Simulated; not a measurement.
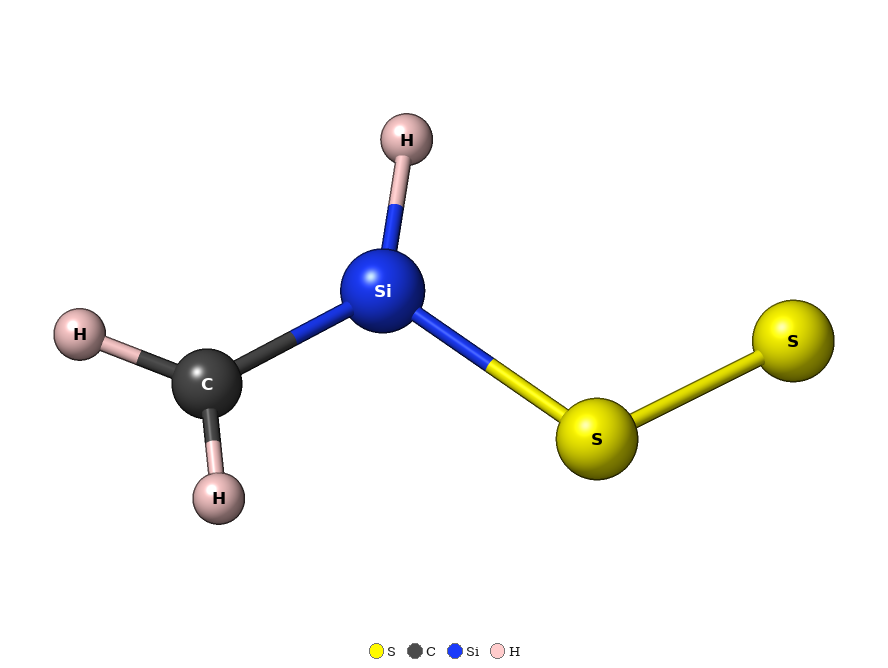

The picture shows a molecular structure as a ball-and-stick model. Every bond is drawn as one stick, whatever its order.

Charge +1, singlet. Computed geometry: PBE0-D4/def2-TZVP optimisation. No frequency run is at hand to confirm it as a minimum.

What does the picture show?

It has 7 atoms: 1 carbon, 3 hydrogen, 2 sulfur and 1 silicon (CH3S2Si(+)). The point group is Cs. All atoms lie on one plane. Coordination: 1 C trigonal planar; 1 Si trigonal planar; 1 S bent.

Time and hardware: the PBE0-D4/def2-TZVP run behind this (7 atoms in its input) took 41 s of wall time on 2 threads of Arm Neoverse V1. The host was shared with other jobs. The program was a development build.
